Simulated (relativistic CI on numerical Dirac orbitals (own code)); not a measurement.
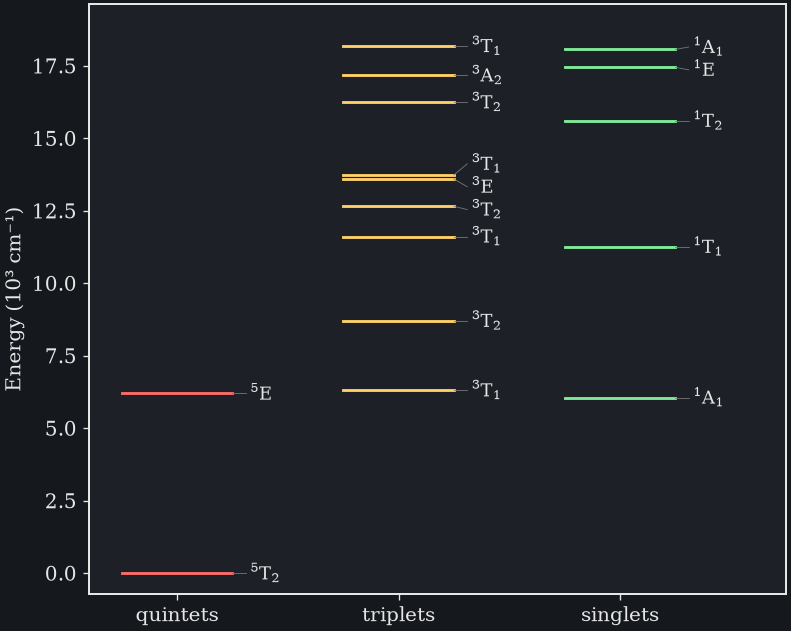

Terms of d⁴ with B = 570 and C = 2,190 cm⁻¹ in a field of Td symmetry with 10Dq = −6,200 cm⁻¹. Parametric ligand-field model of a d shell (Racah B and C, crystal field, no spin-orbit coupling), computed by exact diagonalisation.

What absorption bands follow from this ladder?

The ground term is ⁵T₂, high spin, with 2.0 electrons in the e pair. Lowest spin-allowed bands: ⁵E at 6,200 cm⁻¹. Lowest spin-forbidden terms: ¹A₁ at 6,050 cm⁻¹ and ³T₁ at 6,300 cm⁻¹.
